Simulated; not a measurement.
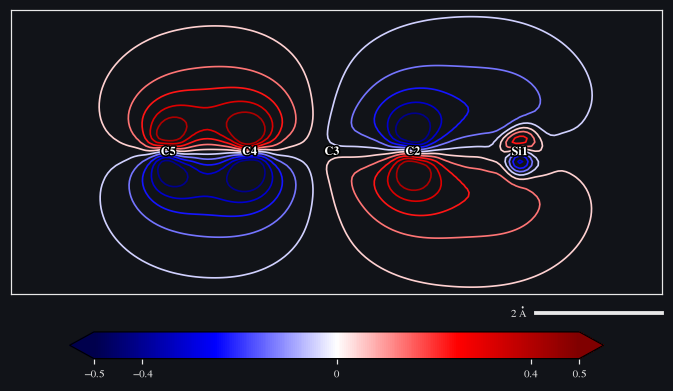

*C$_{4}$Si. The HOMO on a plane that holds the molecular axis (values in Å⁻³ᐟ²; the overall sign is arbitrary).*

Geometry: r2SCAN-D4/def2-SVP.

Level of theory: RKS PBE0-D4/def2-TZVP.

```csv
atom,x (Å),y (Å),z (Å)
Si,-0.0771,-1.5479,2.4717
C,-0.0326,-0.6387,1.0253
C,0.0013,0.0411,-0.0621
C,0.0361,0.7324,-1.1696
C,0.0723,1.4131,-2.2652
```

Q: Where does this orbital lie, and at what energy?

A: By Hirshfeld shares it lies mainly on C4 (about 25 %), C2 (about 25 %), C5 (about 25 %), Si1 (about 20 %) and C3 (about 5 %). It is one of a degenerate set, so its orientation is arbitrary. Its energy is −7.77 eV.

Timing: the PBE0-D4/def2-TZVP single point behind this (5 atoms in its input) took 0.85 s of wall time on 4 threads of Intel Xeon 6975P-C. The host was shared, so the time is rough. The program was a development build.
